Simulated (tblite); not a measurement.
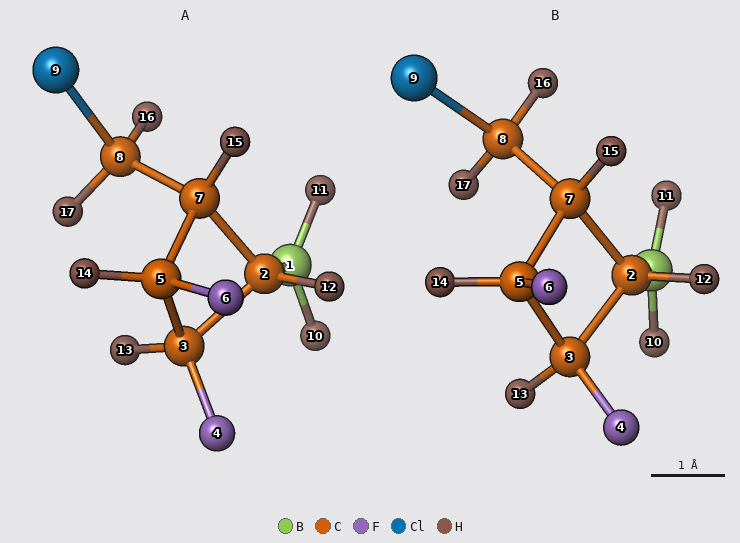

Two geometries of C$_{5}$H$_{8}$BClF$_{2}$, drawn at one scale. One is the start of a relaxation, the other its converged end. A ball-and-stick model, seen from a free direction.

The calculation used GFN2-xTB geometry optimisation, gas phase (tblite 0.8.0). 

**Which geometry has the lower energy?**

Structure B is the relaxed one. After 69 geometry steps the energy has fallen by 83.6 kJ/mol. The largest move after the best rigid fit is that of H13, 0.73 Å. By element the largest moves are H 0.73 Å, F 0.69 Å, C 0.32 Å, Cl 0.20 Å, B 0.19 Å. Among the contacts that change: C2–C7 1.493 → 1.557 Å, C3–C5 1.509 → 1.544 Å, C5–F6 1.394 → 1.365 Å, C8–H16 1.116 → 1.089 Å. Among the angles between lasting bonds that change: F4–C3–H13 116.9° → 106.8°, F6–C5–H14 115.6° → 107.0°, B1–C2–H12 112.8° → 104.9°. Among other motions, torsion angles change about C5–C7 by about 25°, C3–C5 by about 20°. The run took 0.85 s on 1 thread of Arm Neoverse N1, with other jobs on the host.
